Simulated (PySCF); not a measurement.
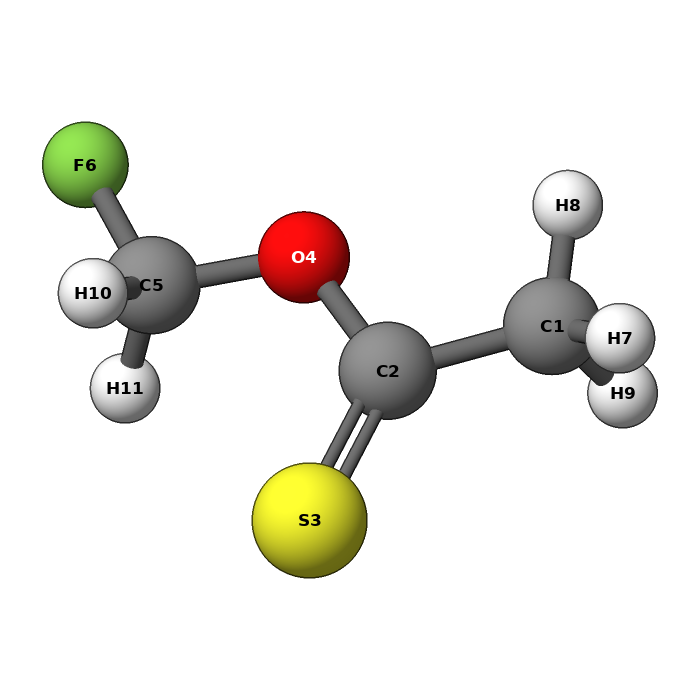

The questions are on isotropic NMR shieldings of the H atoms. Geometry: a frame of a GFN2-xTB molecular-dynamics simulation, not a minimum. Properties computed with GIAO PBE0/pcSseg-1 NMR shielding, non-relativistic, gas phase (PySCF 2.14.0).

Give the isotropic NMR shieldings of the H atoms atom by atom.

```
atom  σ (ppm)
  H7    29.05
  H8    29.87
  H9    28.82
 H10    23.92
 H11    25.34
```

Timing: the PBE0/pcSseg-1 NMR shielding run behind this (11 atoms in its input) needed 9.6 s of wall time on one thread of Arm Neoverse V2, with a peak memory of 0.69 GiB. The host was shared with other jobs, which can slow a run.
